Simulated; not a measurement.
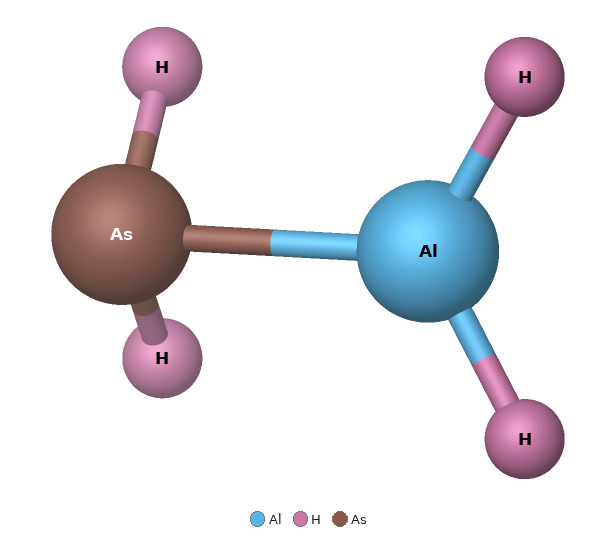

Computed geometry: PBE0-D4/def2-TZVP optimisation. Method: RKS PBE0-D4/def2-TZVP.

What is the harmonic zero-point energy?

Answer. 74.6 kJ/mol.

Give the dipole moment at this level.

Answer. 0.41 D.

Timing: the PBE0-D4/def2-TZVP vibrational analysis behind this (6 atoms in its input) took 15 s on 8 threads of Arm Neoverse V2. The host was shared with other jobs. The program was a development build.
